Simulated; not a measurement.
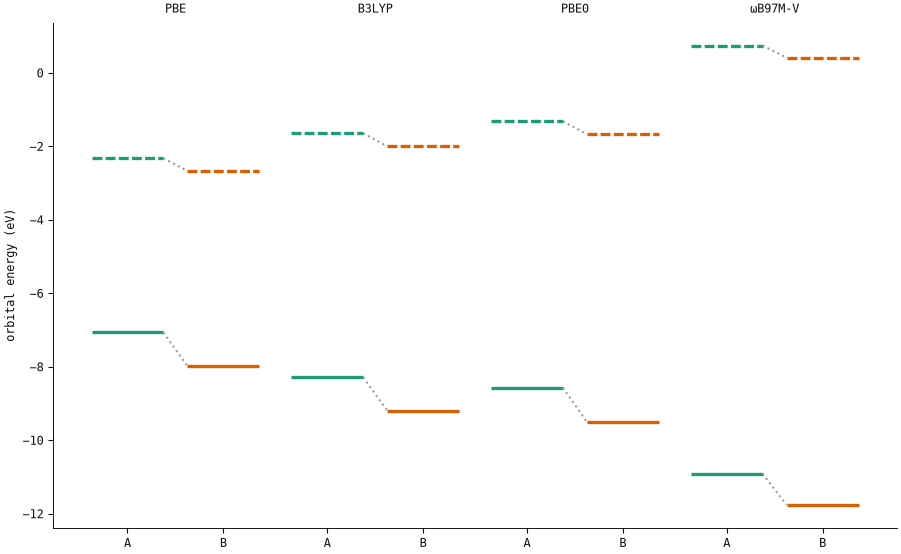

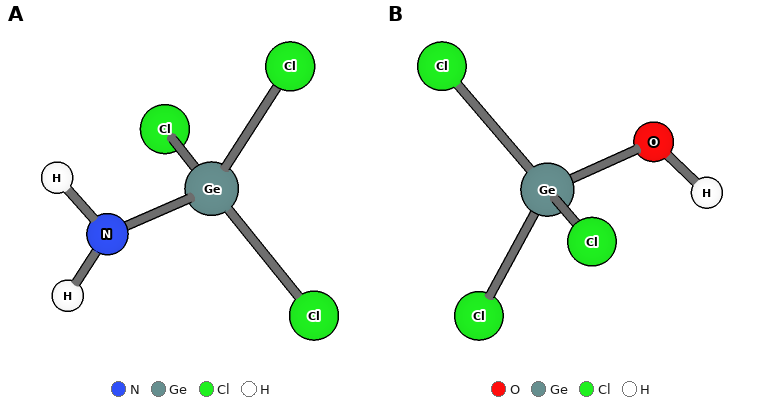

One change: A, GeNH₂Cl₃ (SMILES [NH2][Ge]([Cl])([Cl])[Cl]), becomes B, GeHOCl₃ (SMILES [OH][Ge]([Cl])([Cl])[Cl]). NH₂ on Ge is replaced by OH. HOMO (solid) and LUMO (dashed) computed in def2-TZVPP at PBE0-D4/def2-TZVP geometries, both minima by their frequencies, gas phase. Empty levels above zero depend strongly on the basis.

Question: What does the change do to HOMO and LUMO?

Answer: PBE: the HOMO falls by 0.91 eV, the LUMO falls by 0.35 eV, and the separation goes from 4.75 to 5.31 eV. B3LYP: the HOMO falls by 0.90 eV, the LUMO falls by 0.35 eV, and the separation goes from 6.65 to 7.19 eV. PBE0: the HOMO falls by 0.93 eV, the LUMO falls by 0.35 eV, and the separation goes from 7.25 to 7.83 eV. ωB97M-V: the HOMO falls by 0.85 eV, the LUMO falls by 0.33 eV, and the separation goes from 11.65 to 12.18 eV.

Question: Do the functionals agree on the effect?

Answer: They agree on the direction for both levels; the HOMO shift lies between −0.93 and −0.85 eV and the LUMO shift between −0.35 and −0.33 eV, while the separations themselves differ by up to 6.9 eV between functionals.
